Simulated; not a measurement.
## Geometry relaxation, with input and output: Si₂H₆

The run: geometry relaxation of Si₂H₆. Method and program: r2SCAN/def2-SVP, RKS.

The geometry comes from this level: PBE0-D4/def2-TZVP. Figures and captions count atoms from 1; the log counts them from 0 in places.

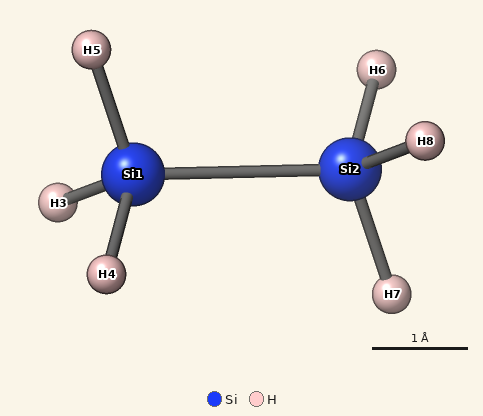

*The input geometry (ball-and-stick view, seen at a tilt; atoms are numbered from 1 in the order of the input).*

Bond lengths as drawn: H–Si 1.49 Å and Si–Si 2.34 Å.

Input file:
```yaml
crystal:
  periodic: [false, false, false]
  atoms:
    - {symbol: Si, position_ang: [-0.340500, 0.490200, -1.004900]}
    - {symbol: Si, position_ang: [0.363500, -0.504400, 0.991000]}
    - {symbol: H, position_ang: [0.833900, 0.948200, -1.794900]}
    - {symbol: H, position_ang: [-1.112900, -0.483900, -1.821900]}
    - {symbol: H, position_ang: [-1.208000, 1.664100, -0.717900]}
    - {symbol: H, position_ang: [1.139000, 0.468600, 1.806300]}
    - {symbol: H, position_ang: [1.228100, -1.680500, 0.704000]}
    - {symbol: H, position_ang: [-0.811000, -0.959200, 1.782600]}
basis:
  gaussian:
    orbitals: def2-SVP
hamiltonian:
  xc: {name: r2SCAN}
scf:
  lower_state_search: "off"
relax:
  f_tol: 0.002
```

Machine: 1 thread of Arm Neoverse V1, 24 GiB of memory available, shared host.

Launch command:
```bash
dft run in.yaml --threads 1 --pin off --max-ram 3480MiB --events-out events.jsonl --progress --plain --runs-dir runs
```

Log:
```
The last accepted step is kept in runs//last_step.txt (removed where the run ends without a failure and the disk answers)
Functional definition: r2SCAN
  name "r2SCAN"
  parameter k0 = 0.174
  parameter k1 = 0.065
  parameter a1 = 4.9479
  exchange = r2scan_x(k0 = k0, k1 = k1, a1 = a1)
  correlation = r2scan_c
these checks for a lower state are left out or cut short: stability, starts, cluster_reference, orbital_swaps, neighbouring_geometries, increment
740 factors; their error is unknown
mean field evaluation 1: about -15845.5003 eV, gradient 1.0e1 eV
mean field evaluation 2: about -15845.9655 eV, gradient 3.7e0 eV
mean field evaluation 4: about -15846.0212 eV, gradient 8.0e-2 eV
mean field evaluation 8: about -15845.9516 eV, gradient 4.1e-4 eV
mean field -15845.95156649 eV, -582.3279792969 hartree, gradient 2.1e-6 eV, S^2 0.000000; 0 other end points of the search recorded, 0 dependent functions left out
the calculation of the forces begins
reference -15845.95157622 eV, -582.3279796545 hartree; 17, 17 occupied and 49, 49 virtual orbitals, 740 factors
relax step   1: F+E_penalty+E_count = -15845.95156649 eV  Δ(F+E_penalty+E_count) = +0.000e0 eV  max|allowed force component| = 1.100e-1 eV/Å  Δτ_max = 0.0000 Å  (12 SCF iters, accepted)
these checks for a lower state are left out or cut short: stability, starts, cluster_reference, orbital_swaps, neighbouring_geometries, increment
740 factors; their error is unknown
mean field evaluation 16: about -15846.0243 eV, gradient 3.6e-1 eV
mean field -15845.95474818 eV, -582.3280962218 hartree, gradient 1.2e-6 eV, S^2 0.000000; 0 other end points of the search recorded, 0 dependent functions left out
the calculation of the forces begins
reference -15845.95475793 eV, -582.3280965800 hartree; 17, 17 occupied and 49, 49 virtual orbitals, 740 factors
relax step   2: F+E_penalty+E_count = -15845.95474818 eV  Δ(F+E_penalty+E_count) = -3.182e-3 eV  max|allowed force component| = 2.791e-2 eV/Å  Δτ_max = 0.0072 Å  (17 SCF iters, accepted)
these checks for a lower state are left out or cut short: stability, starts, cluster_reference, orbital_swaps, neighbouring_geometries, increment
740 factors; their error is unknown
mean field -15845.95492403 eV, -582.3281026842 hartree, gradient 2.3e-6 eV, S^2 0.000000; 0 other end points of the search recorded, 0 dependent functions left out
the calculation of the forces begins
reference -15845.95493378 eV, -582.3281030425 hartree; 17, 17 occupied and 49, 49 virtual orbitals, 740 factors
relax step   3: F+E_penalty+E_count = -15845.95492403 eV  Δ(F+E_penalty+E_count) = -1.758e-4 eV  max|allowed force component| = 8.569e-4 eV/Å  Δτ_max = 0.0021 Å  (10 SCF iters, accepted)
```

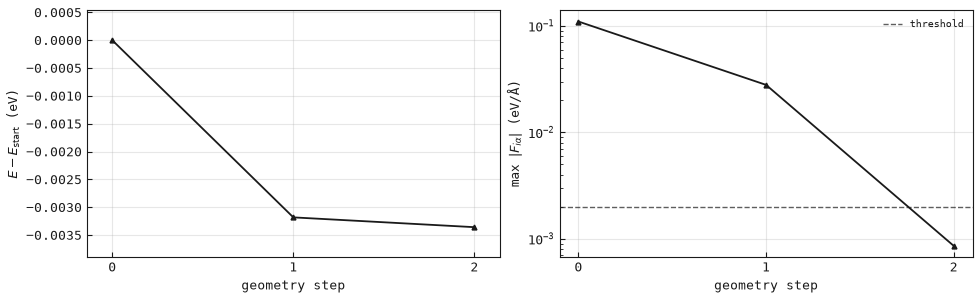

*Progress of the relaxation, step by step (the first geometry is step 0 here and step 1 in the log).*

The largest moves after the best rigid fit, 0.009 Å, are those of H3, H4, H5, H6, H7 and H8. By element the largest moves are H 0.009 Å, Si 0.004 Å. Distances before and after: Si1–Si2 2.338 → 2.346 Å, Si1–H3 1.488 → 1.495 Å. Over 2 geometry steps the energy falls by 0.003 eV. Largest force component: 0.11 eV/Å at the start, 0.00086 eV/Å at the end. (Atoms are counted from 1 in the order of the input.)

```
Total energy: -15845.95493378 eV, -582.3281030425 hartree
Atom 0 at    -0.341610     0.491782    -1.008082 Å, force     0.000392    -0.000431     0.000844 eV/Å
Atom 1 at     0.364631    -0.506005     0.994158 Å, force    -0.000371     0.000406    -0.000857 eV/Å
Atom 2 at     0.838911     0.951708    -1.801799 Å, force     0.000765    -0.000132     0.000113 eV/Å
Atom 3 at    -1.118030    -0.487411    -1.828744 Å, force    -0.000270    -0.000735     0.000253 eV/Å
Atom 4 at    -1.213226     1.671610    -0.719248 Å, force    -0.000120     0.000331     0.000729 eV/Å
Atom 5 at     1.143754     0.472240     1.813388 Å, force     0.000062     0.000802    -0.000141 eV/Å
Atom 6 at     1.233677    -1.687721     0.705295 Å, force     0.000303    -0.000210    -0.000746 eV/Å
Atom 7 at    -0.816007    -0.963103     1.789332 Å, force    -0.000759    -0.000031    -0.000197 eV/Å
Dipole moment:    -0.000002     0.000002     0.000000 e Å
Checks for a lower state left out: stability, starts, cluster_reference, orbital_swaps, neighbouring_geometries, increment
```

Trajectory as extended XYZ (Å, eV, eV/Å), 3 frames, from step=1 to step=3:
```
8
Properties=species:S:1:pos:R:3:forces:R:3 step=1 energy=-15845.95157
Si   -0.3405    0.4902   -1.0049    0.0169  -0.0228   0.0458
Si    0.3635   -0.5044    0.9910   -0.0159   0.0218  -0.0470
H     0.8339    0.9482   -1.7949    0.1092   0.0414  -0.0712
H    -1.1129   -0.4839   -1.8219   -0.0713  -0.0913  -0.0739
H    -1.2080    1.6641   -0.7179   -0.0799   0.1082   0.0284
H     1.1390    0.4686    1.8063    0.0716   0.0918   0.0744
H     1.2281   -1.6805    0.7040    0.0793  -0.1075  -0.0284
H    -0.8110   -0.9592    1.7826   -0.1100  -0.0414   0.0719
8
Properties=species:S:1:pos:R:3:forces:R:3 step=2 energy=-15845.95475
Si   -0.3415    0.4917   -1.0079    0.0098  -0.0137   0.0276
Si    0.3646   -0.5059    0.9940   -0.0096   0.0135  -0.0279
H     0.8381    0.9509   -1.8001    0.0247   0.0102  -0.0180
H    -1.1168   -0.4869   -1.8271   -0.0170  -0.0203  -0.0185
H    -1.2121    1.6699   -0.7186   -0.0189   0.0258   0.0051
H     1.1427    0.4717    1.8116    0.0170   0.0205   0.0187
H     1.2324   -1.6862    0.7046    0.0188  -0.0255  -0.0050
H    -0.8152   -0.9621    1.7877   -0.0248  -0.0104   0.0180
8
Properties=species:S:1:pos:R:3:forces:R:3 step=3 energy=-15845.95492
Si   -0.3416    0.4918   -1.0081    0.0004  -0.0004   0.0008
Si    0.3646   -0.5060    0.9942   -0.0004   0.0004  -0.0009
H     0.8389    0.9517   -1.8018    0.0008  -0.0001   0.0001
H    -1.1180   -0.4874   -1.8287   -0.0003  -0.0007   0.0003
H    -1.2132    1.6716   -0.7192   -0.0001   0.0003   0.0007
H     1.1438    0.4722    1.8134    0.0001   0.0008  -0.0001
H     1.2337   -1.6877    0.7053    0.0003  -0.0002  -0.0007
H    -0.8160   -0.9631    1.7893   -0.0008   0.0000  -0.0002
```

Results in brief:

```csv
quantity,value
outcome,converged
total energy,−582.328103 hartree
basis functions,66
largest force,0.001 eV/Å
dipole moment,0.00 D
wall time,5.4 s
peak memory,0.094 GiB
```
